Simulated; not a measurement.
# Geometry relaxation of Ti3N3Cl (part 2 of 3)

Ti3N3Cl (slab, 7 atoms in the cell); DFT PBE, scalar-relativistic, plane waves, PAW, PAW set soft_1, no spin polarisation; cutoff 420 eV, 9×9×1 k-mesh, Gaussian smearing of 0.1 eV. The structure derives from an entry of the Crystallography Open Database. The input holds or restrains some coordinates.

Geometry of the input (Å; fractional positions):
```
3.0029  0.0000  0.0000
0.0000  3.0029  0.0000
0.0000  0.0000  19.7585
Ti 0.5000  0.5000  0.2024
N  0.0000  0.0000  0.2024
Ti 0.0000  0.0000  0.3072
N  0.5000  0.5000  0.3056
Ti 0.5000  0.5000  0.4077
N  0.0000  0.0000  0.4180
Cl 0.0000  0.0000  0.5060
```

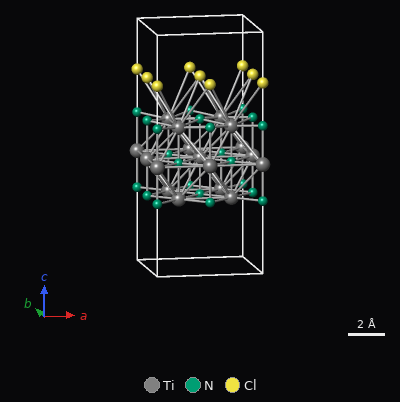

Figure 1. The geometry at step 5 of the log (ball-and-stick view of the 2 × 2 repeat of the cell, with the vacuum cut short, seen slightly off an axis).

### Output, continued
```
SCF iter   1: F=—  HF=-9738.522117 eV  |F-HF|=—  |Δ(HF+E_count)|=         —  Δρ=1.76e-2  dr2=4.35e0  ethr=3.10e-3  p=-0.110 e·Å  D=-1.12e-1 V/Å  ΔV_dip=2.21 eV  dr2_dipole=2.12e0  V_vac-E_F(+/−)=5.01/2.79 eV  ⟨swp⟩=4.3  Hψ=1430  notcnv=0  defer=11
efield: sawtooth ramp at fractional position 0.8342 (handed on by an earlier solve), width 0.0400; the density the first Hamiltonian is built on has a dipole p = -0.110 e·Å; the dipole correction subtracts the counter field D = -1.12e-1 V/Å, which shifts the + side's vacuum level by +2.21 eV against the − side's; the planar-averaged density in the ramp window peaks in size at 8.2e-6 e/Å³
preconditioner: auto → LDOS  [metal: Δε(μ)=0.011 eV  Ē_g=8.304 eV  σ=0.100 eV  W_gap=0.06  n_scr=34 (ndim 8)  ℏωp=16.2 eV  f_vac=0.521  D(μ)=3.21/eV (n_scr^D=10)  β→1.0]
SCF iter   2: F=—  HF=-9739.123624 eV  |F-HF|=—  |Δ(HF+E_count)|=   6.02e-1  Δρ=4.56e-2  dr2=4.31e1  ethr=3.10e-3  p=-0.287 e·Å  D=-2.91e-1 V/Å  ΔV_dip=5.75 eV  dr2_dipole=2.30e1  V_vac-E_F(+/−)=7.80/2.05 eV  ⟨swp⟩=3.3  Hψ=905  notcnv=0  defer=21  recentre
SCF iter   3: F=—  HF=-9738.353578 eV  |F-HF|=—  |Δ(HF+E_count)|=   7.70e-1  Δρ=1.12e-2  dr2=2.21e0  ethr=3.10e-3  p=-0.136 e·Å  D=-1.38e-1 V/Å  ΔV_dip=2.72 eV  dr2_dipole=1.11e0  V_vac-E_F(+/−)=5.49/2.76 eV  ⟨swp⟩=2.7  Hψ=861  notcnv=0  defer=15
SCF iter   4: F=—  HF=-9738.238744 eV  |F-HF|=—  |Δ(HF+E_count)|=   1.15e-1  Δρ=3.95e-3  dr2=3.98e-1  ethr=3.10e-3  p=-0.161 e·Å  D=-1.64e-1 V/Å  ΔV_dip=3.23 eV  dr2_dipole=2.24e-1  V_vac-E_F(+/−)=5.95/2.72 eV  ⟨swp⟩=1.8  Hψ=713  notcnv=0  defer=17
SCF iter   5: F=—  HF=-9738.219778 eV  |F-HF|=—  |Δ(HF+E_count)|=   1.90e-2  Δρ=3.25e-3  dr2=1.99e-1  ethr=6.87e-4  p=-0.172 e·Å  D=-1.75e-1 V/Å  ΔV_dip=3.45 eV  dr2_dipole=1.02e-1  V_vac-E_F(+/−)=6.14/2.69 eV  ⟨swp⟩=1.8  Hψ=678  notcnv=0  defer=22
SCF iter   6: F=—  HF=-9738.211513 eV  |F-HF|=—  |Δ(HF+E_count)|=   8.27e-3  Δρ=1.68e-3  dr2=5.17e-2  ethr=3.43e-4  p=-0.176 e·Å  D=-1.79e-1 V/Å  ΔV_dip=3.53 eV  dr2_dipole=2.62e-2  V_vac-E_F(+/−)=6.18/2.65 eV  ⟨swp⟩=1.3  Hψ=519  notcnv=0  defer=22
SCF iter   7: F=—  HF=-9738.209278 eV  |F-HF|=—  |Δ(HF+E_count)|=   2.24e-3  Δρ=5.18e-4  dr2=5.38e-3  ethr=8.92e-5  p=-0.181 e·Å  D=-1.84e-1 V/Å  ΔV_dip=3.63 eV  dr2_dipole=2.69e-3  V_vac-E_F(+/−)=6.22/2.59 eV  ⟨swp⟩=1.7  Hψ=690  notcnv=0  defer=22
SCF iter   8: F=—  HF=-9738.209107 eV  |F-HF|=—  |Δ(HF+E_count)|=   1.71e-4  Δρ=1.33e-4  dr2=7.79e-5  ethr=9.27e-6  p=-0.179 e·Å  D=-1.81e-1 V/Å  ΔV_dip=3.59 eV  dr2_dipole=2.42e-5  V_vac-E_F(+/−)=6.18/2.59 eV  ⟨swp⟩=1.9  Hψ=628  notcnv=0  defer=20
SCF iter   9: F=—  HF=-9738.209129 eV  |F-HF|=—  |Δ(HF+E_count)|=   2.21e-5  Δρ=8.68e-5  dr2=1.01e-4  ethr=1.34e-7  p=-0.178 e·Å  D=-1.81e-1 V/Å  ΔV_dip=3.58 eV  dr2_dipole=5.46e-5  V_vac-E_F(+/−)=6.17/2.59 eV  ⟨swp⟩=13.9  Hψ=2746  notcnv=0
SCF iter  10: F=-9738.209122 eV  HF=-9738.209122 eV  |F-HF|=7.91e-7  |Δ(HF+E_count)|=   6.49e-6  Δρ=2.10e-5  dr2=9.81e-7  ethr=1.34e-7  p=-0.179 e·Å  D=-1.81e-1 V/Å  ΔV_dip=3.58 eV  dr2_dipole=2.11e-8  V_vac-E_F(+/−)=6.17/2.59 eV  ⟨swp⟩=5.3  Hψ=2233  notcnv=0
SCF 3 converged in 10 iterations: F = -9738.209122 eV  dr2 = 9.81e-7
  greatest PAW one-centre occupation: 0.999 electrons in one spin orbital (limit 2), on the Ti atom at site 4 (counted from 0), in its partial waves of l = 0
relax step   3: F+E_penalty+E_count = -9738.20912159 eV  Δ(F+E_penalty+E_count) = -5.608e-1 eV  max|allowed force component| = 1.863e0 eV/Å  Δτ_max = 0.2000 Å  (10 SCF iters, dr2 threshold 1.00e-4 eV, accepted)
SCF iter   1: F=—  HF=-9738.602943 eV  |F-HF|=—  |Δ(HF+E_count)|=         —  Δρ=1.35e-2  dr2=2.62e0  ethr=3.10e-3  p=-0.179 e·Å  D=-1.81e-1 V/Å  ΔV_dip=3.58 eV  dr2_dipole=1.30e0  V_vac-E_F(+/−)=6.23/2.65 eV  ⟨swp⟩=3.9  Hψ=1213  notcnv=0  defer=23
efield: sawtooth ramp at fractional position 0.8342 (handed on by an earlier solve), width 0.0400; the density the first Hamiltonian is built on has a dipole p = -0.179 e·Å; the dipole correction subtracts the counter field D = -1.81e-1 V/Å, which shifts the + side's vacuum level by +3.58 eV against the − side's; the planar-averaged density in the ramp window peaks in size at 6.1e-6 e/Å³
preconditioner: auto → LDOS  [metal: Δε(μ)=0.032 eV  Ē_g=7.926 eV  σ=0.100 eV  W_gap=0.18  n_scr=34 (ndim 8)  ℏωp=16.2 eV  f_vac=0.511  D(μ)=3.53/eV (n_scr^D=10)  β→1.0]
SCF iter   2: F=—  HF=-9738.573661 eV  |F-HF|=—  |Δ(HF+E_count)|=   2.93e-2  Δρ=1.13e-2  dr2=1.44e0  ethr=3.10e-3  p=-0.248 e·Å  D=-2.52e-1 V/Å  ΔV_dip=4.98 eV  dr2_dipole=6.73e-1  V_vac-E_F(+/−)=7.32/2.34 eV  ⟨swp⟩=2.1  Hψ=801  notcnv=0  defer=18
SCF iter   3: F=—  HF=-9738.512041 eV  |F-HF|=—  |Δ(HF+E_count)|=   6.16e-2  Δρ=1.78e-3  dr2=1.10e-2  ethr=2.47e-3  p=-0.211 e·Å  D=-2.15e-1 V/Å  ΔV_dip=4.24 eV  dr2_dipole=1.50e-3  V_vac-E_F(+/−)=6.71/2.46 eV  ⟨swp⟩=2.1  Hψ=667  notcnv=0  defer=19
SCF iter   4: F=—  HF=-9738.505806 eV  |F-HF|=—  |Δ(HF+E_count)|=   6.24e-3  Δρ=4.83e-4  dr2=6.97e-4  ethr=1.89e-5  p=-0.217 e·Å  D=-2.20e-1 V/Å  ΔV_dip=4.35 eV  dr2_dipole=1.01e-7  V_vac-E_F(+/−)=6.79/2.44 eV  ⟨swp⟩=3.0  Hψ=1079  notcnv=0  defer=18
SCF iter   5: F=—  HF=-9738.505803 eV  |F-HF|=—  |Δ(HF+E_count)|=   2.39e-6  Δρ=1.40e-4  dr2=2.01e-4  ethr=1.20e-6  p=-0.217 e·Å  D=-2.21e-1 V/Å  ΔV_dip=4.36 eV  dr2_dipole=7.48e-5  V_vac-E_F(+/−)=6.78/2.42 eV  ⟨swp⟩=2.1  Hψ=739  notcnv=0  defer=18
SCF iter   6: F=-9738.505801 eV  HF=-9738.505802 eV  |F-HF|=1.22e-6  |Δ(HF+E_count)|=   1.28e-6  Δρ=2.90e-5  dr2=3.23e-6  ethr=1.72e-7  p=-0.217 e·Å  D=-2.21e-1 V/Å  ΔV_dip=4.36 eV  dr2_dipole=4.10e-8  V_vac-E_F(+/−)=6.77/2.41 eV  ⟨swp⟩=11.5  Hψ=2749  notcnv=0
SCF 4 converged in 6 iterations: F = -9738.505801 eV  dr2 = 3.23e-6
relax step   4: F+E_penalty+E_count = -9738.50580094 eV  Δ(F+E_penalty+E_count) = -2.967e-1 eV  max|allowed force component| = 1.213e0 eV/Å  Δτ_max = 0.2000 Å  (6 SCF iters, dr2 threshold 1.00e-4 eV, accepted)
iter 1 solved again at ethr=2.48e-3 eV; its pass at ethr=3.10e-3 eV (dr2=1.44e0 eV) is discarded
SCF iter   1: F=—  HF=-9738.743844 eV  |F-HF|=—  |Δ(HF+E_count)|=         —  Δρ=1.17e-2  dr2=1.47e0  ethr=2.48e-3  p=-0.217 e·Å  D=-2.21e-1 V/Å  ΔV_dip=4.36 eV  dr2_dipole=7.53e-1  V_vac-E_F(+/−)=6.84/2.48 eV  ⟨swp⟩=1.1  Hψ=1762  notcnv=0  defer=15
efield: sawtooth ramp at fractional position 0.8342 (handed on by an earlier solve), width 0.0400; the density the first Hamiltonian is built on has a dipole p = -0.217 e·Å; the dipole correction subtracts the counter field D = -2.21e-1 V/Å, which shifts the + side's vacuum level by +4.36 eV against the − side's; the planar-averaged density in the ramp window peaks in size at 4.9e-6 e/Å³
preconditioner: auto → LDOS  [metal: Δε(μ)=0.044 eV  Ē_g=7.735 eV  σ=0.100 eV  W_gap=0.24  n_scr=34 (ndim 8)  ℏωp=16.2 eV  f_vac=0.502  D(μ)=4.94/eV (n_scr^D=34)  β→1.0]
SCF iter   2: F=—  HF=-9738.704311 eV  |F-HF|=—  |Δ(HF+E_count)|=   3.95e-2  Δρ=5.92e-3  dr2=6.98e-2  ethr=2.48e-3  p=-0.248 e·Å  D=-2.51e-1 V/Å  ΔV_dip=4.97 eV  dr2_dipole=2.32e-3  V_vac-E_F(+/−)=7.25/2.28 eV  ⟨swp⟩=2.0  Hψ=644  notcnv=0  defer=15
SCF iter   3: F=—  HF=-9738.696100 eV  |F-HF|=—  |Δ(HF+E_count)|=   8.21e-3  Δρ=2.37e-3  dr2=1.97e-2  ethr=1.20e-4  p=-0.238 e·Å  D=-2.42e-1 V/Å  ΔV_dip=4.77 eV  dr2_dipole=6.71e-3  V_vac-E_F(+/−)=7.09/2.32 eV  ⟨swp⟩=3.0  Hψ=989  notcnv=0  defer=19
SCF iter   4: F=—  HF=-9738.693830 eV  |F-HF|=—  |Δ(HF+E_count)|=   2.27e-3  Δρ=6.95e-4  dr2=1.78e-3  ethr=3.39e-5  p=-0.241 e·Å  D=-2.45e-1 V/Å  ΔV_dip=4.83 eV  dr2_dipole=4.88e-4  V_vac-E_F(+/−)=7.13/2.30 eV  ⟨swp⟩=2.0  Hψ=674  notcnv=0  defer=19
SCF iter   5: F=—  HF=-9738.693709 eV  |F-HF|=—  |Δ(HF+E_count)|=   1.21e-4  Δρ=1.02e-4  dr2=6.76e-5  ethr=3.07e-6  p=-0.242 e·Å  D=-2.46e-1 V/Å  ΔV_dip=4.85 eV  dr2_dipole=1.21e-5  V_vac-E_F(+/−)=7.15/2.30 eV  ⟨swp⟩=2.1  Hψ=722  notcnv=0  defer=19
SCF iter   6: F=-9738.693715 eV  HF=-9738.693720 eV  |F-HF|=4.73e-6  |Δ(HF+E_count)|=   1.05e-5  Δρ=4.61e-5  dr2=6.53e-6  ethr=1.16e-7  p=-0.242 e·Å  D=-2.46e-1 V/Å  ΔV_dip=4.86 eV  dr2_dipole=7.63e-7  V_vac-E_F(+/−)=7.16/2.30 eV  ⟨swp⟩=12.1  Hψ=2646  notcnv=0
SCF 5 converged in 6 iterations: F = -9738.693715 eV  dr2 = 6.53e-6
relax step   5: F+E_penalty+E_count = -9738.69371508 eV  Δ(F+E_penalty+E_count) = -1.879e-1 eV  max|allowed force component| = 7.966e-1 eV/Å  Δτ_max = 0.2000 Å  (6 SCF iters, dr2 threshold 1.00e-4 eV, accepted)
iter 1 solved again at ethr=2.22e-4 eV; its pass at ethr=3.10e-3 eV (dr2=1.29e-1 eV) is discarded
SCF iter   1: F=—  HF=-9738.869870 eV  |F-HF|=—  |Δ(HF+E_count)|=         —  Δρ=7.63e-3  dr2=1.38e-1  ethr=2.22e-4  p=-0.242 e·Å  D=-2.46e-1 V/Å  ΔV_dip=4.86 eV  dr2_dipole=4.37e-2  V_vac-E_F(+/−)=7.17/2.31 eV  ⟨swp⟩=2.0  Hψ=1747  notcnv=0  defer=18
efield: sawtooth ramp at fractional position 0.8342 (handed on by an earlier solve), width 0.0400; the density the first Hamiltonian is built on has a dipole p = -0.242 e·Å; the dipole correction subtracts the counter field D = -2.46e-1 V/Å, which shifts the + side's vacuum level by +4.86 eV against the − side's; the planar-averaged density in the ramp window peaks in size at 4.6e-6 e/Å³
preconditioner: auto → LDOS  [metal: Δε(μ)=0.026 eV  Ē_g=7.638 eV  σ=0.100 eV  W_gap=0.14  n_scr=34 (ndim 8)  ℏωp=16.2 eV  f_vac=0.492  D(μ)=4.68/eV (n_scr^D=24)  β→1.0]
SCF iter   2: F=—  HF=-9738.869520 eV  |F-HF|=—  |Δ(HF+E_count)|=   3.50e-4  Δρ=9.15e-3  dr2=5.11e-1  ethr=2.22e-4  p=-0.266 e·Å  D=-2.71e-1 V/Å  ΔV_dip=5.35 eV  dr2_dipole=2.23e-1  V_vac-E_F(+/−)=7.57/2.22 eV  ⟨swp⟩=2.7  Hψ=857  notcnv=0  defer=18  recentre
SCF iter   3: F=—  HF=-9738.848093 eV  |F-HF|=—  |Δ(HF+E_count)|=   2.14e-2  Δρ=2.36e-3  dr2=1.80e-2  ethr=2.22e-4  p=-0.253 e·Å  D=-2.57e-1 V/Å  ΔV_dip=5.08 eV  dr2_dipole=7.06e-3  V_vac-E_F(+/−)=7.36/2.29 eV  ⟨swp⟩=2.0  Hψ=951  notcnv=0  defer=19
SCF iter   4: F=—  HF=-9738.845991 eV  |F-HF|=—  |Δ(HF+E_count)|=   2.10e-3  Δρ=3.12e-4  dr2=2.33e-4  ethr=3.10e-5  p=-0.259 e·Å  D=-2.64e-1 V/Å  ΔV_dip=5.21 eV  dr2_dipole=4.05e-5  V_vac-E_F(+/−)=7.48/2.27 eV  ⟨swp⟩=2.1  Hψ=758  notcnv=0  defer=19
SCF iter   5: F=—  HF=-9738.845971 eV  |F-HF|=—  |Δ(HF+E_count)|=   2.02e-5  Δρ=1.49e-4  dr2=5.45e-5  ethr=1.72e-7  p=-0.260 e·Å  D=-2.64e-1 V/Å  ΔV_dip=5.22 eV  dr2_dipole=1.33e-5  V_vac-E_F(+/−)=7.48/2.27 eV  ⟨swp⟩=11.0  Hψ=3080  notcnv=0
SCF iter   6: F=-9738.845965 eV  HF=-9738.845971 eV  |F-HF|=6.69e-6  |Δ(HF+E_count)|=   5.22e-7  Δρ=5.45e-5  dr2=7.18e-6  ethr=9.40e-8  p=-0.260 e·Å  D=-2.64e-1 V/Å  ΔV_dip=5.22 eV  dr2_dipole=1.37e-6  V_vac-E_F(+/−)=7.49/2.27 eV  ⟨swp⟩=6.8  Hψ=1950  notcnv=0
SCF 6 converged in 6 iterations: F = -9738.845965 eV  dr2 = 7.18e-6
relax step   6: F+E_penalty+E_count = -9738.84596464 eV  Δ(F+E_penalty+E_count) = -1.522e-1 eV  max|allowed force component| = 6.554e-1 eV/Å  Δτ_max = 0.2000 Å  (6 SCF iters, dr2 threshold 1.00e-4 eV, accepted)
SCF iter   1: F=—  HF=-9738.945738 eV  |F-HF|=—  |Δ(HF+E_count)|=         —  Δρ=4.79e-3  dr2=6.52e-2  ethr=2.37e-3  p=-0.260 e·Å  D=-2.64e-1 V/Å  ΔV_dip=5.22 eV  dr2_dipole=2.72e-2  V_vac-E_F(+/−)=7.45/2.22 eV  ⟨swp⟩=2.7  Hψ=969  notcnv=0  defer=14
efield: sawtooth ramp at fractional position 0.8342 (handed on by an earlier solve), width 0.0400; the density the first Hamiltonian is built on has a dipole p = -0.260 e·Å; the dipole correction subtracts the counter field D = -2.64e-1 V/Å, which shifts the + side's vacuum level by +5.22 eV against the − side's; the planar-averaged density in the ramp window peaks in size at 4.3e-6 e/Å³
preconditioner: auto → LDOS  [metal: Δε(μ)=0.081 eV  Ē_g=7.592 eV  σ=0.100 eV  W_gap=0.39  n_scr=34 (ndim 8)  ℏωp=16.2 eV  f_vac=0.482  D(μ)=4.48/eV (n_scr^D=24)  β→1.0]
SCF iter   2: F=—  HF=-9738.940952 eV  |F-HF|=—  |Δ(HF+E_count)|=   4.79e-3  Δρ=2.02e-3  dr2=1.32e-2  ethr=1.12e-4  p=-0.264 e·Å  D=-2.68e-1 V/Å  ΔV_dip=5.30 eV  dr2_dipole=2.54e-3  V_vac-E_F(+/−)=7.54/2.24 eV  ⟨swp⟩=2.7  Hψ=905  notcnv=0  defer=16
SCF iter   3: F=—  HF=-9738.940970 eV  |F-HF|=—  |Δ(HF+E_count)|=   1.78e-5  Δρ=2.11e-3  dr2=1.13e-2  ethr=2.27e-5  p=-0.266 e·Å  D=-2.70e-1 V/Å  ΔV_dip=5.34 eV  dr2_dipole=3.65e-4  V_vac-E_F(+/−)=7.59/2.25 eV  ⟨swp⟩=3.0  Hψ=808  notcnv=0  defer=16
SCF iter   4: F=—  HF=-9738.939233 eV  |F-HF|=—  |Δ(HF+E_count)|=   1.74e-3  Δρ=3.10e-4  dr2=2.57e-4  ethr=1.96e-5  p=-0.265 e·Å  D=-2.69e-1 V/Å  ΔV_dip=5.31 eV  dr2_dipole=4.58e-5  V_vac-E_F(+/−)=7.56/2.25 eV  ⟨swp⟩=2.1  Hψ=746  notcnv=0  defer=16
SCF iter   5: F=-9738.939178 eV  HF=-9738.939183 eV  |F-HF|=4.62e-6  |Δ(HF+E_count)|=   4.97e-5  Δρ=7.37e-5  dr2=1.12e-5  ethr=1.72e-7  p=-0.264 e·Å  D=-2.68e-1 V/Å  ΔV_dip=5.30 eV  dr2_dipole=5.14e-8  V_vac-E_F(+/−)=7.56/2.25 eV  ⟨swp⟩=10.3  Hψ=2999  notcnv=0
SCF 7 converged in 5 iterations: F = -9738.939178 eV  dr2 = 1.12e-5
relax step   7: F+E_penalty+E_count = -9738.93917838 eV  Δ(F+E_penalty+E_count) = -9.321e-2 eV  max|allowed force component| = 2.955e-1 eV/Å  Δτ_max = 0.2000 Å  (5 SCF iters, dr2 threshold 1.00e-4 eV, accepted)
```

A run of the PBE relaxation behind this (7 atoms in its input) needed 45 s on 2 threads of Arm Neoverse V2, with a peak memory of 0.44 GiB. The command was `dft run input.yaml --threads 2 --pin off --max-ram 6144MiB --backend cpu --events-out ev --progress --plain --runs-dir out`. The host was shared with other jobs. The program was a development build.
